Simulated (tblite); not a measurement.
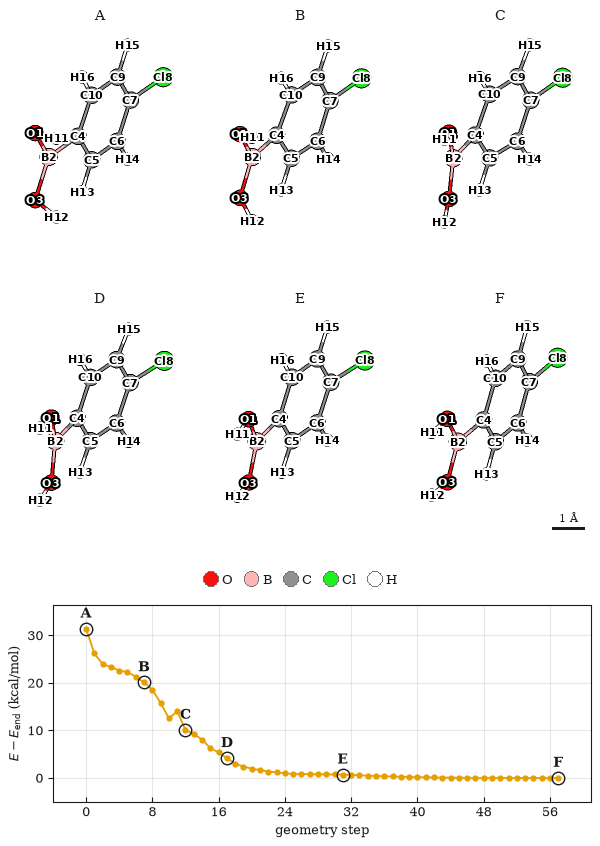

Frames of a relaxation of C6H6BClO2, marked on the history of the run. The picture is a ball-and-stick view, seen from a free direction.

The calculation used GFN2-xTB geometry optimisation, gas phase (tblite 0.8.0). 

Describe the path.

Answer. The largest moves after the best rigid fit, 0.87 Å, are those of H11 and H12. By element the largest moves are H 0.87 Å, O 0.40 Å, B 0.31 Å, Cl 0.24 Å, C 0.18 Å. Some distances before and after: B2–O3 1.463 → 1.356 Å, O1–B2 1.447 → 1.356 Å, O1–H11 0.993 → 0.958 Å, C7–Cl8 1.760 → 1.730 Å. Among the angles between lasting bonds that change: B2–O1–H11 105.3° → 117.3°, O1–B2–O3 120.4° → 123.5°, C4–C5–H13 120.8° → 118.7°. Groups turn about O1–B2 by about 90°, B2–O3 by about 90°. The energy falls by 31.4 kcal/mol in 57 geometry steps. From step 0 to 7: H atoms move most (0.19 Å), energy −11.3 kcal/mol. From step 7 to 12: O atoms move most (0.29 Å), energy −10.0 kcal/mol. From step 12 to 17: H atoms move most (0.25 Å), energy −5.95 kcal/mol. From step 17 to 31: H atoms move most (0.21 Å), energy −3.46 kcal/mol. From step 31 to 57: Cl8 moves most (0.30 Å), energy −0.70 kcal/mol.

| step | E − E(0), kcal/mol |
| --- | --- |
| 0 | 0.00 |
| 1 | -5.22 |
| 2 | -7.49 |
| 3 | -8.06 |
| 4 | -8.82 |
| 5 | -9.14 |
| 6 | -10.12 |
| 7 | -11.31 |
| 8 | -12.86 |
| 9 | -15.64 |
| 10 | -18.88 |
| 12 | -21.31 |
| 15 | -25.14 |
| 17 | -27.27 |
| 20 | -29.47 |
| 22 | -30.07 |
| 25 | -30.55 |
| 27 | -30.64 |
| 30 | -30.69 |
| 32 | -30.78 |
| 35 | -31.01 |
| 37 | -31.12 |
| 40 | -31.26 |
| 42 | -31.31 |
| 45 | -31.37 |
| 47 | -31.39 |
| 50 | -31.41 |
| 52 | -31.41 |
| 55 | -31.42 |
| 57 | -31.42 |

Run time: the GFN2-xTB geometry optimisation behind this (16 atoms in its input) took 0.79 s (wall time) on one thread of Arm Neoverse N1, with a peak memory of 0.18 GiB. The host was shared with other jobs.
